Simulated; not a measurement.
# Molecular dynamics of AlH$_{3}$ (part 1 of 5)

- system: AlH$_{3}$
- method: RKS BHLYP/6-31G*

It belongs to a series of runs on one base structure; here: dynamics from the highest image of the converged band.

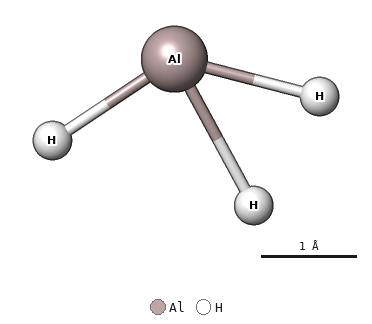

Figure 1. The starting structure (ball-and-stick view, seen at a tilt). Sticks mark near contacts. Bond lengths as drawn: Al–H 1.57 to 1.79 Å.

The input
```yaml
crystal:
  periodic: [false, false, false]
  atoms:
    - { symbol: Al, position_ang: [-0.270705, -1.0e-06, 0.615654] }
    - { symbol: H, position_ang: [1.165394, 5.1e-05, 1.271975] }
    - { symbol: H, position_ang: [1.377973, 7.0e-06, -0.091626] }
    - { symbol: H, position_ang: [-0.703461, -5.7e-05, -0.889902] }
basis:
  gaussian: { orbitals: "6-31G*" }
hamiltonian:
  xc: { name: BHLYP }
md:
  timestep: 0.5
  n_steps: 200
  ensemble: nve
  temperature: 300.0
  initial_velocities: maxwell_boltzmann
  seed: 8714
```

Run on 1 thread of Intel Xeon @ 2.90GHz (Ice Lake), 12 GiB of memory available, shared host.

Command:
```bash
dft run input.yaml --threads 1 --pin off --max-ram 2048MiB --backend cpu --events-out ev --progress --plain --runs-dir out
```

What the program printed
```
Engine: dft, x86_64-unknown-linux-gnu
Functional definition: BHLYP
  parameter a = 0.5
  exchange = (1 - a)*b88_x + a*exact_x
  correlation = lyp_c
274 factors; integrals over basis functions are off by at most 6.9e-4 eV
mean field evaluation 1: about -6640.7771 eV, gradient 8.3e0 eV
mean field evaluation 2: about -6640.9768 eV, gradient 6.3e0 eV
mean field evaluation 4: about -6641.2195 eV, gradient 1.2e-1 eV
mean field evaluation 8: about -6641.2224 eV, gradient 5.6e-4 eV
mean field -6641.22242012 eV, -244.0604223573 hartree, gradient 5.2e-5 eV, S^2 0.000000; 0 other end points of the search recorded, 0 dependent functions left out
the calculation of the forces begins
reference -6641.22255949 eV, -244.0604274791 hartree; 8, 8 occupied and 17, 17 virtual orbitals, 274 factors
md step     0: t =     0.00 fs  T =   300.0 K  F+E_penalty+E_count = -6641.22242012 eV  E_kin = 0.077556 eV  conserved = -6641.14486412 eV  (21 SCF iters)
these checks for a lower state are left out or cut short: starts, cluster_reference, orbital_swaps, neighbouring_geometries, increment
274 factors; integrals over basis functions are off by at most 6.9e-4 eV
mean field evaluation 16: about -6641.2217 eV, gradient 3.8e-4 eV
mean field -6641.22174378 eV, -244.0603975020 hartree, gradient 1.2e-5 eV, S^2 0.000000; 0 other end points of the search recorded, 0 dependent functions left out
the calculation of the forces begins
reference -6641.22188308 eV, -244.0604026214 hartree; 8, 8 occupied and 17, 17 virtual orbitals, 274 factors
md step     1: t =     0.50 fs  T =   297.4 K  F+E_penalty+E_count = -6641.22174378 eV  E_kin = 0.076880 eV  conserved = -6641.14486374 eV  (21 SCF iters)
[... from here on the SCF iterations and repeated set-up lines of each step are left out, up to the last step ...]
md step     2: t =     1.00 fs  T =   288.5 K  F+E_penalty+E_count = -6641.21943346 eV  E_kin = 0.074579 eV  conserved = -6641.14485488 eV  (21 SCF iters)
md step     3: t =     1.50 fs  T =   273.9 K  F+E_penalty+E_count = -6641.21564783 eV  E_kin = 0.070810 eV  conserved = -6641.14483741 eV  (21 SCF iters)
md step     4: t =     2.00 fs  T =   254.8 K  F+E_penalty+E_count = -6641.21067903 eV  E_kin = 0.065867 eV  conserved = -6641.14481234 eV  (21 SCF iters)
md step     5: t =     2.50 fs  T =   232.7 K  F+E_penalty+E_count = -6641.20493734 eV  E_kin = 0.060156 eV  conserved = -6641.14478135 eV  (21 SCF iters)
md step     6: t =     3.00 fs  T =   209.6 K  F+E_penalty+E_count = -6641.19892372 eV  E_kin = 0.054177 eV  conserved = -6641.14474683 eV  (21 SCF iters)
md step     7: t =     3.50 fs  T =   187.5 K  F+E_penalty+E_count = -6641.19319167 eV  E_kin = 0.048480 eV  conserved = -6641.14471162 eV  (20 SCF iters)
md step     8: t =     4.00 fs  T =   168.7 K  F+E_penalty+E_count = -6641.18830256 eV  E_kin = 0.043624 eV  conserved = -6641.14467866 eV  (20 SCF iters)
md step     9: t =     4.50 fs  T =   155.2 K  F+E_penalty+E_count = -6641.18477971 eV  E_kin = 0.040129 eV  conserved = -6641.14465062 eV  (20 SCF iters)
md step    10: t =     5.00 fs  T =   148.7 K  F+E_penalty+E_count = -6641.18306769 eV  E_kin = 0.038438 eV  conserved = -6641.14462947 eV  (20 SCF iters)
md step    11: t =     5.50 fs  T =   150.4 K  F+E_penalty+E_count = -6641.18350248 eV  E_kin = 0.038886 eV  conserved = -6641.14461620 eV  (20 SCF iters)
md step    12: t =     6.00 fs  T =   161.3 K  F+E_penalty+E_count = -6641.18629756 eV  E_kin = 0.041687 eV  conserved = -6641.14461064 eV  (21 SCF iters)
md step    13: t =     6.50 fs  T =   181.6 K  F+E_penalty+E_count = -6641.19154829 eV  E_kin = 0.046937 eV  conserved = -6641.14461147 eV  (21 SCF iters)
md step    14: t =     7.00 fs  T =   211.3 K  F+E_penalty+E_count = -6641.19925431 eV  E_kin = 0.054638 eV  conserved = -6641.14461640 eV  (22 SCF iters)
md step    15: t =     7.50 fs  T =   250.4 K  F+E_penalty+E_count = -6641.20935684 eV  E_kin = 0.064734 eV  conserved = -6641.14462255 eV  (22 SCF iters)
md step    16: t =     8.00 fs  T =   298.5 K  F+E_penalty+E_count = -6641.22178564 eV  E_kin = 0.077159 eV  conserved = -6641.14462682 eV  (22 SCF iters)
md step    17: t =     8.50 fs  T =   355.4 K  F+E_penalty+E_count = -6641.23650906 eV  E_kin = 0.091883 eV  conserved = -6641.14462636 eV  (22 SCF iters)
md step    18: t =     9.00 fs  T =   421.5 K  F+E_penalty+E_count = -6641.25358086 eV  E_kin = 0.108962 eV  conserved = -6641.14461882 eV  (22 SCF iters)
md step    19: t =     9.50 fs  T =   497.4 K  F+E_penalty+E_count = -6641.27317881 eV  E_kin = 0.128576 eV  conserved = -6641.14460259 eV  (22 SCF iters)
md step    20: t =    10.00 fs  T =   584.3 K  F+E_penalty+E_count = -6641.29563177 eV  E_kin = 0.151055 eV  conserved = -6641.14457685 eV  (22 SCF iters)
md step    21: t =    10.50 fs  T =   684.3 K  F+E_penalty+E_count = -6641.32143455 eV  E_kin = 0.176893 eV  conserved = -6641.14454149 eV  (22 SCF iters)
md step    22: t =    11.00 fs  T =   799.8 K  F+E_penalty+E_count = -6641.35125140 eV  E_kin = 0.206754 eV  conserved = -6641.14449696 eV  (22 SCF iters)
md step    23: t =    11.50 fs  T =   934.0 K  F+E_penalty+E_count = -6641.38591055 eV  E_kin = 0.241466 eV  conserved = -6641.14444409 eV  (22 SCF iters)
md step    24: t =    12.00 fs  T =  1090.9 K  F+E_penalty+E_count = -6641.42639287 eV  E_kin = 0.282009 eV  conserved = -6641.14438395 eV  (22 SCF iters)
md step    25: t =    12.50 fs  T =  1274.6 K  F+E_penalty+E_count = -6641.47381640 eV  E_kin = 0.329499 eV  conserved = -6641.14431776 eV  (22 SCF iters)
md step    26: t =    13.00 fs  T =  1489.9 K  F+E_penalty+E_count = -6641.52941794 eV  E_kin = 0.385170 eV  conserved = -6641.14424747 eV  (23 SCF iters)
md step    27: t =    13.50 fs  T =  1742.0 K  F+E_penalty+E_count = -6641.59452816 eV  E_kin = 0.450353 eV  conserved = -6641.14417549 eV  (23 SCF iters)
md step    28: t =    14.00 fs  T =  2036.3 K  F+E_penalty+E_count = -6641.67053715 eV  E_kin = 0.526431 eV  conserved = -6641.14410576 eV  (23 SCF iters)
md step    29: t =    14.50 fs  T =  2378.1 K  F+E_penalty+E_count = -6641.75883956 eV  E_kin = 0.614795 eV  conserved = -6641.14404460 eV  (22 SCF iters)
md step    30: t =    15.00 fs  T =  2772.5 K  F+E_penalty+E_count = -6641.86074728 eV  E_kin = 0.716746 eV  conserved = -6641.14400162 eV  (22 SCF iters)
md step    31: t =    15.50 fs  T =  3223.6 K  F+E_penalty+E_count = -6641.97735594 eV  E_kin = 0.833366 eV  conserved = -6641.14399037 eV  (22 SCF iters)
md step    32: t =    16.00 fs  T =  3734.1 K  F+E_penalty+E_count = -6642.10935572 eV  E_kin = 0.965328 eV  conserved = -6641.14402822 eV  (22 SCF iters)
md step    33: t =    16.50 fs  T =  4303.9 K  F+E_penalty+E_count = -6642.25678980 eV  E_kin = 1.112656 eV  conserved = -6641.14413360 eV  (22 SCF iters)
md step    34: t =    17.00 fs  T =  4929.9 K  F+E_penalty+E_count = -6642.41879164 eV  E_kin = 1.274469 eV  conserved = -6641.14432233 eV  (21 SCF iters)
md step    35: t =    17.50 fs  T =  5604.0 K  F+E_penalty+E_count = -6642.59335391 eV  E_kin = 1.448751 eV  conserved = -6641.14460283 eV  (22 SCF iters)
md step    36: t =    18.00 fs  T =  6313.7 K  F+E_penalty+E_count = -6642.77719348 eV  E_kin = 1.632221 eV  conserved = -6641.14497238 eV  (20 SCF iters)
md step    37: t =    18.50 fs  T =  7041.4 K  F+E_penalty+E_count = -6642.96576358 eV  E_kin = 1.820345 eV  conserved = -6641.14541835 eV  (20 SCF iters)
md step    38: t =    19.00 fs  T =  7765.3 K  F+E_penalty+E_count = -6643.15341652 eV  E_kin = 2.007497 eV  conserved = -6641.14591958 eV  (20 SCF iters)
md step    39: t =    19.50 fs  T =  8460.7 K  F+E_penalty+E_count = -6643.33369956 eV  E_kin = 2.187251 eV  conserved = -6641.14644865 eV  (20 SCF iters)
md step    40: t =    20.00 fs  T =  9101.0 K  F+E_penalty+E_count = -6643.49975659 eV  E_kin = 2.352783 eV  conserved = -6641.14697335 eV  (20 SCF iters)
md step    41: t =    20.50 fs  T =  9660.2 K  F+E_penalty+E_count = -6643.64481589 eV  E_kin = 2.497360 eV  conserved = -6641.14745625 eV  (19 SCF iters)
md step    42: t =    21.00 fs  T = 10114.9 K  F+E_penalty+E_count = -6643.76275524 eV  E_kin = 2.614899 eV  conserved = -6641.14785645 eV  (19 SCF iters)
md step    43: t =    21.50 fs  T = 10446.4 K  F+E_penalty+E_count = -6643.84872546 eV  E_kin = 2.700596 eV  conserved = -6641.14812960 eV  (19 SCF iters)
md step    44: t =    22.00 fs  T = 10643.6 K  F+E_penalty+E_count = -6643.89980769 eV  E_kin = 2.751573 eV  conserved = -6641.14823440 eV  (19 SCF iters)
md step    45: t =    22.50 fs  T = 10705.0 K  F+E_penalty+E_count = -6643.91560990 eV  E_kin = 2.767466 eV  conserved = -6641.14814371 eV  (19 SCF iters)
md step    46: t =    23.00 fs  T = 10640.5 K  F+E_penalty+E_count = -6643.89863331 eV  E_kin = 2.750774 eV  conserved = -6641.14785952 eV  (19 SCF iters)
md step    47: t =    23.50 fs  T = 10470.2 K  F+E_penalty+E_count = -6643.85419113 eV  E_kin = 2.706766 eV  conserved = -6641.14742535 eV  (19 SCF iters)
md step    48: t =    24.00 fs  T = 10222.7 K  F+E_penalty+E_count = -6643.78969742 eV  E_kin = 2.642768 eV  conserved = -6641.14692975 eV  (19 SCF iters)
md step    49: t =    24.50 fs  T =  9928.9 K  F+E_penalty+E_count = -6643.71330293 eV  E_kin = 2.566815 eV  conserved = -6641.14648833 eV  (19 SCF iters)
md step    50: t =    25.00 fs  T =  9616.1 K  F+E_penalty+E_count = -6643.63215858 eV  E_kin = 2.485954 eV  conserved = -6641.14620506 eV  (19 SCF iters)
md step    51: t =    25.50 fs  T =  9301.9 K  F+E_penalty+E_count = -6643.55086305 eV  E_kin = 2.404728 eV  conserved = -6641.14613482 eV  (19 SCF iters)
md step    52: t =    26.00 fs  T =  8991.2 K  F+E_penalty+E_count = -6643.47066756 eV  E_kin = 2.324407 eV  conserved = -6641.14626035 eV  (19 SCF iters)
md step    53: t =    26.50 fs  T =  8677.2 K  F+E_penalty+E_count = -6643.38974103 eV  E_kin = 2.243233 eV  conserved = -6641.14650753 eV  (19 SCF iters)
md step    54: t =    27.00 fs  T =  8345.7 K  F+E_penalty+E_count = -6643.30430179 eV  E_kin = 2.157522 eV  conserved = -6641.14677994 eV  (19 SCF iters)
md step    55: t =    27.50 fs  T =  7980.4 K  F+E_penalty+E_count = -6643.21009407 eV  E_kin = 2.063096 eV  conserved = -6641.14699856 eV  (19 SCF iters)
md step    56: t =    28.00 fs  T =  7568.2 K  F+E_penalty+E_count = -6643.10364318 eV  E_kin = 1.956524 eV  conserved = -6641.14711960 eV  (19 SCF iters)
md step    57: t =    28.50 fs  T =  7101.4 K  F+E_penalty+E_count = -6642.98298981 eV  E_kin = 1.835856 eV  conserved = -6641.14713391 eV  (19 SCF iters)
md step    58: t =    29.00 fs  T =  6579.2 K  F+E_penalty+E_count = -6642.84790187 eV  E_kin = 1.700851 eV  conserved = -6641.14705086 eV  (19 SCF iters)
md step    59: t =    29.50 fs  T =  6006.8 K  F+E_penalty+E_count = -6642.69976531 eV  E_kin = 1.552880 eV  conserved = -6641.14688533 eV  (21 SCF iters)
md step    60: t =    30.00 fs  T =  5395.0 K  F+E_penalty+E_count = -6642.54136085 eV  E_kin = 1.394713 eV  conserved = -6641.14664780 eV  (21 SCF iters)
md step    61: t =    30.50 fs  T =  4759.1 K  F+E_penalty+E_count = -6642.37665988 eV  E_kin = 1.230313 eV  conserved = -6641.14634697 eV  (21 SCF iters)
md step    62: t =    31.00 fs  T =  4118.2 K  F+E_penalty+E_count = -6642.21063768 eV  E_kin = 1.064642 eV  conserved = -6641.14599589 eV  (21 SCF iters)
md step    63: t =    31.50 fs  T =  3494.6 K  F+E_penalty+E_count = -6642.04902918 eV  E_kin = 0.903412 eV  conserved = -6641.14561763 eV  (22 SCF iters)
md step    64: t =    32.00 fs  T =  2911.6 K  F+E_penalty+E_count = -6641.89796312 eV  E_kin = 0.752718 eV  conserved = -6641.14524546 eV  (22 SCF iters)
md step    65: t =    32.50 fs  T =  2392.8 K  F+E_penalty+E_count = -6641.76348793 eV  E_kin = 0.618574 eV  conserved = -6641.14491382 eV  (22 SCF iters)
md step    66: t =    33.00 fs  T =  1959.2 K  F+E_penalty+E_count = -6641.65112289 eV  E_kin = 0.506483 eV  conserved = -6641.14463989 eV  (22 SCF iters)
md step    67: t =    33.50 fs  T =  1629.5 K  F+E_penalty+E_count = -6641.56566229 eV  E_kin = 0.421251 eV  conserved = -6641.14441174 eV  (21 SCF iters)
md step    68: t =    34.00 fs  T =  1420.4 K  F+E_penalty+E_count = -6641.51138457 eV  E_kin = 0.367196 eV  conserved = -6641.14418862 eV  (23 SCF iters)
md step    69: t =    34.50 fs  T =  1348.9 K  F+E_penalty+E_count = -6641.49262852 eV  E_kin = 0.348706 eV  conserved = -6641.14392214 eV  (23 SCF iters)
md step    70: t =    35.00 fs  T =  1434.5 K  F+E_penalty+E_count = -6641.51442926 eV  E_kin = 0.370839 eV  conserved = -6641.14359064 eV  (23 SCF iters)
md step    71: t =    35.50 fs  T =  1699.9 K  F+E_penalty+E_count = -6641.58270868 eV  E_kin = 0.439470 eV  conserved = -6641.14323861 eV  (23 SCF iters)
md step    72: t =    36.00 fs  T =  2168.0 K  F+E_penalty+E_count = -6641.70347326 eV  E_kin = 0.560473 eV  conserved = -6641.14300049 eV  (23 SCF iters)
md step    73: t =    36.50 fs  T =  2853.2 K  F+E_penalty+E_count = -6641.88070394 eV  E_kin = 0.737617 eV  conserved = -6641.14308685 eV  (23 SCF iters)
md step    74: t =    37.00 fs  T =  3750.2 K  F+E_penalty+E_count = -6642.11321340 eV  E_kin = 0.969507 eV  conserved = -6641.14370629 eV  (22 SCF iters)
md step    75: t =    37.50 fs  T =  4822.5 K  F+E_penalty+E_count = -6642.39165733 eV  E_kin = 1.246725 eV  conserved = -6641.14493184 eV  (22 SCF iters)
md step    76: t =    38.00 fs  T =  5999.5 K  F+E_penalty+E_count = -6642.69759474 eV  E_kin = 1.551000 eV  conserved = -6641.14659440 eV  (20 SCF iters)
md step    77: t =    38.50 fs  T =  7185.9 K  F+E_penalty+E_count = -6643.00600762 eV  E_kin = 1.857686 eV  conserved = -6641.14832150 eV  (20 SCF iters)
md step    78: t =    39.00 fs  T =  8282.1 K  F+E_penalty+E_count = -6643.29078523 eV  E_kin = 2.141095 eV  conserved = -6641.14968993 eV  (19 SCF iters)
md step    79: t =    39.50 fs  T =  9208.1 K  F+E_penalty+E_count = -6643.53090182 eV  E_kin = 2.380472 eV  conserved = -6641.15042938 eV  (19 SCF iters)
md step    80: t =    40.00 fs  T =  9918.0 K  F+E_penalty+E_count = -6643.71451545 eV  E_kin = 2.564008 eV  conserved = -6641.15050698 eV  (19 SCF iters)
md step    81: t =    40.50 fs  T = 10403.2 K  F+E_penalty+E_count = -6643.83955144 eV  E_kin = 2.689445 eV  conserved = -6641.15010596 eV  (18 SCF iters)
md step    82: t =    41.00 fs  T = 10682.3 K  F+E_penalty+E_count = -6643.91110295 eV  E_kin = 2.761597 eV  conserved = -6641.14950568 eV  (19 SCF iters)
md step    83: t =    41.50 fs  T = 10786.0 K  F+E_penalty+E_count = -6643.93734102 eV  E_kin = 2.788392 eV  conserved = -6641.14894926 eV  (19 SCF iters)
md step    84: t =    42.00 fs  T = 10743.2 K  F+E_penalty+E_count = -6643.92588238 eV  E_kin = 2.777328 eV  conserved = -6641.14855481 eV  (19 SCF iters)
md step    85: t =    42.50 fs  T = 10574.3 K  F+E_penalty+E_count = -6643.88197551 eV  E_kin = 2.733672 eV  conserved = -6641.14830395 eV  (19 SCF iters)
md step    86: t =    43.00 fs  T = 10291.7 K  F+E_penalty+E_count = -6643.80869981 eV  E_kin = 2.660599 eV  conserved = -6641.14810069 eV  (19 SCF iters)
md step    87: t =    43.50 fs  T =  9904.5 K  F+E_penalty+E_count = -6643.70835753 eV  E_kin = 2.560510 eV  conserved = -6641.14784746 eV  (19 SCF iters)
md step    88: t =    44.00 fs  T =  9424.6 K  F+E_penalty+E_count = -6643.58395012 eV  E_kin = 2.436456 eV  conserved = -6641.14749427 eV  (19 SCF iters)
md step    89: t =    44.50 fs  T =  8869.5 K  F+E_penalty+E_count = -6643.43999610 eV  E_kin = 2.292951 eV  conserved = -6641.14704530 eV  (19 SCF iters)
md step    90: t =    45.00 fs  T =  8262.4 K  F+E_penalty+E_count = -6643.28254353 eV  E_kin = 2.136003 eV  conserved = -6641.14654057 eV  (19 SCF iters)
md step    91: t =    45.50 fs  T =  7630.3 K  F+E_penalty+E_count = -6643.11862728 eV  E_kin = 1.972598 eV  conserved = -6641.14602958 eV  (19 SCF iters)
md step    92: t =    46.00 fs  T =  7001.3 K  F+E_penalty+E_count = -6642.95553932 eV  E_kin = 1.809985 eV  conserved = -6641.14555465 eV  (19 SCF iters)
md step    93: t =    46.50 fs  T =  6402.0 K  F+E_penalty+E_count = -6642.80017643 eV  E_kin = 1.655032 eV  conserved = -6641.14514409 eV  (19 SCF iters)
md step    94: t =    47.00 fs  T =  5855.5 K  F+E_penalty+E_count = -6642.65858252 eV  E_kin = 1.513770 eV  conserved = -6641.14481204 eV  (19 SCF iters)
md step    95: t =    47.50 fs  T =  5381.1 K  F+E_penalty+E_count = -6642.53569652 eV  E_kin = 1.391134 eV  conserved = -6641.14456215 eV  (19 SCF iters)
md step    96: t =    48.00 fs  T =  4993.3 K  F+E_penalty+E_count = -6642.43525875 eV  E_kin = 1.290866 eV  conserved = -6641.14439234 eV  (19 SCF iters)
md step    97: t =    48.50 fs  T =  4701.8 K  F+E_penalty+E_count = -6642.35981063 eV  E_kin = 1.215512 eV  conserved = -6641.14429870 eV  (20 SCF iters)
md step    98: t =    49.00 fs  T =  4512.0 K  F+E_penalty+E_count = -6642.31072912 eV  E_kin = 1.166450 eV  conserved = -6641.14427867 eV  (19 SCF iters)
md step    99: t =    49.50 fs  T =  4424.9 K  F+E_penalty+E_count = -6642.28824911 eV  E_kin = 1.143916 eV  conserved = -6641.14433303 eV  (20 SCF iters)
md step   100: t =    50.00 fs  T =  4436.7 K  F+E_penalty+E_count = -6642.29144178 eV  E_kin = 1.146974 eV  conserved = -6641.14446773 eV  (21 SCF iters)
md step   101: t =    50.50 fs  T =  4539.0 K  F+E_penalty+E_count = -6642.31812631 eV  E_kin = 1.173432 eV  conserved = -6641.14469466 eV  (20 SCF iters)
md step   102: t =    51.00 fs  T =  4717.9 K  F+E_penalty+E_count = -6642.36470399 eV  E_kin = 1.219672 eV  conserved = -6641.14503172 eV  (20 SCF iters)
md step   103: t =    51.50 fs  T =  4952.9 K  F+E_penalty+E_count = -6642.42591558 eV  E_kin = 1.280414 eV  conserved = -6641.14550207 eV  (20 SCF iters)
md step   104: t =    52.00 fs  T =  5215.9 K  F+E_penalty+E_count = -6642.49454165 eV  E_kin = 1.348410 eV  conserved = -6641.14613167 eV  (21 SCF iters)
md step   105: t =    52.50 fs  T =  5470.2 K  F+E_penalty+E_count = -6642.56110116 eV  E_kin = 1.414160 eV  conserved = -6641.14694129 eV  (21 SCF iters)
md step   106: t =    53.00 fs  T =  5669.7 K  F+E_penalty+E_count = -6642.61367361 eV  E_kin = 1.465742 eV  conserved = -6641.14793181 eV  (20 SCF iters)
md step   107: t =    53.50 fs  T =  5759.7 K  F+E_penalty+E_count = -6642.63807162 eV  E_kin = 1.489010 eV  conserved = -6641.14906159 eV  (21 SCF iters)
md step   108: t =    54.00 fs  T =  5680.4 K  F+E_penalty+E_count = -6642.61871353 eV  E_kin = 1.468501 eV  conserved = -6641.15021224 eV  (21 SCF iters)
md step   109: t =    54.50 fs  T =  5375.0 K  F+E_penalty+E_count = -6642.54068726 eV  E_kin = 1.389538 eV  conserved = -6641.15114949 eV  (21 SCF iters)
md step   110: t =    55.00 fs  T =  4804.4 K  F+E_penalty+E_count = -6642.39352718 eV  E_kin = 1.242026 eV  conserved = -6641.15150132 eV  (21 SCF iters)
md step   111: t =    55.50 fs  T =  3969.1 K  F+E_penalty+E_count = -6642.17690058 eV  E_kin = 1.026100 eV  conserved = -6641.15080059 eV  (22 SCF iters)
md step   112: t =    56.00 fs  T =  2934.6 K  F+E_penalty+E_count = -6641.90732363 eV  E_kin = 0.758645 eV  conserved = -6641.14867821 eV  (22 SCF iters)
md step   113: t =    56.50 fs  T =  1847.6 K  F+E_penalty+E_count = -6641.62286507 eV  E_kin = 0.477641 eV  conserved = -6641.14522454 eV  (22 SCF iters)
md step   114: t =    57.00 fs  T =   925.2 K  F+E_penalty+E_count = -6641.38052334 eV  E_kin = 0.239175 eV  conserved = -6641.14134816 eV  (22 SCF iters)
md step   115: t =    57.50 fs  T =   398.4 K  F+E_penalty+E_count = -6641.24163730 eV  E_kin = 0.102991 eV  conserved = -6641.13864648 eV  (21 SCF iters)
md step   116: t =    58.00 fs  T =   423.5 K  F+E_penalty+E_count = -6641.24798661 eV  E_kin = 0.109486 eV  conserved = -6641.13850032 eV  (20 SCF iters)
md step   117: t =    58.50 fs  T =  1008.7 K  F+E_penalty+E_count = -6641.40178545 eV  E_kin = 0.260775 eV  conserved = -6641.14101043 eV  (22 SCF iters)
md step   118: t =    59.00 fs  T =  2009.1 K  F+E_penalty+E_count = -6641.66429774 eV  E_kin = 0.519393 eV  conserved = -6641.14490470 eV  (22 SCF iters)
```

Cost: the BHLYP/6-31G* dynamics run behind this (4 atoms in its input) took 1.8 min (wall time) on one thread of Intel Xeon Platinum 8375C (Ice Lake). The machine was shared with other jobs. The program was a development build.
